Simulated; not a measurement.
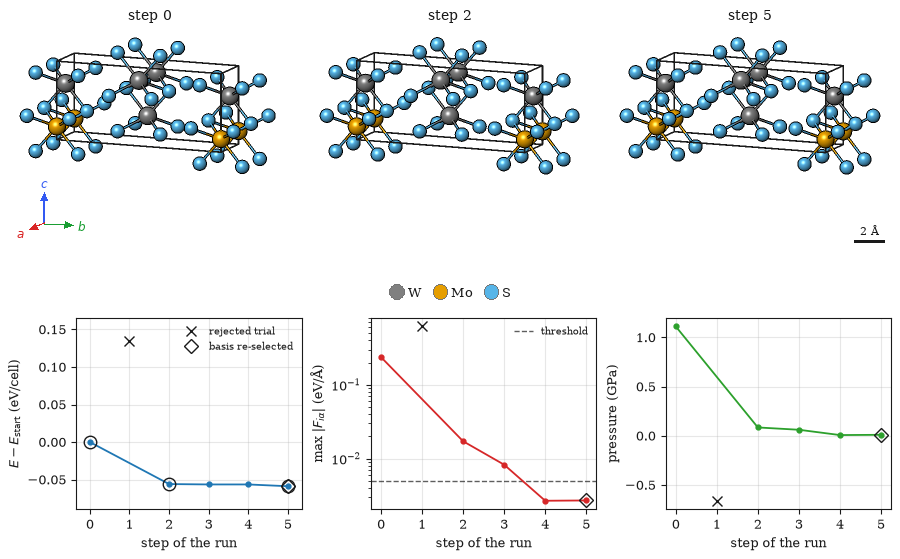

Frames of a relaxation of crystalline MoW$_{3}$S$_{8}$ (built on the 2H bulk host type), marked on the history of the run. The picture is a ball-and-stick view of the cell of the calculation, seen slightly off an axis.

Level of theory: DFT, r2SCAN+rVV10, plane waves, PAW. (plane-wave cutoff 500 eV; k-point mesh 8 × 2 × 4; occupations fermi dirac; smearing width 0.02 eV; no spin polarisation; cell and atoms relaxed; force threshold 0.005 eV/Å)

> What happens along the run?

The energy falls by 58.8 meV per cell of the calculation in 3 accepted moves (5 points after the start). The largest force component goes from 0.24 to 0.0027 eV/Å. The pressure goes from 1.11 to 0.01 GPa. The line search rejected the trial step at point 1 of the run. The SCF was repeated once at an unchanged geometry on a basis and grid sized afresh for the cell, which shifted the energy by 2.4 meV per cell of the calculation at most. The largest moves relative to the cell, 0.058 Å, are those of S atoms. By element the largest moves are S 0.058 Å, W 0.001 Å, Mo 0.001 Å. Cell: a 3.153 → 3.171 Å (+0.6 %), b 12.130 → 12.476 Å (+2.9 %), c 5.462 → 5.493 Å (+0.6 %). Volume +4.0 %. Some distances before and after: W–W 3.153 → 3.171 Å, Mo–W 3.144 → 3.160 Å. The space group stays Pmm2 (No. 25). The run took 16 s on 1 × NVIDIA H100 80GB HBM3 with 2 threads of AMD EPYC 7R13 Processor (Zen 3), on a shared host, peak memory 1.7 GiB. From step 0 to 2: S atoms move most (0.05 Å), volume +3.6 %, energy −55.9 meV per cell of the calculation. From step 2 to 5: volume +0.4 %, energy −2.9 meV per cell of the calculation.

```csv
step,"E − E(0), meV/atom","largest force component, eV/Å","pressure, GPa","volume, Å³/atom",note
0,0.00,0.2368,1.11,17.409,
1,11.22,0.6164,-0.66,19.066,rejected
2,-4.66,0.0172,0.08,18.039,
3,-4.70,0.0083,0.06,18.087,
4,-4.70,0.0027,0.01,18.109,
5,-4.90,0.0027,0.01,18.109,"same geometry, new basis"
```
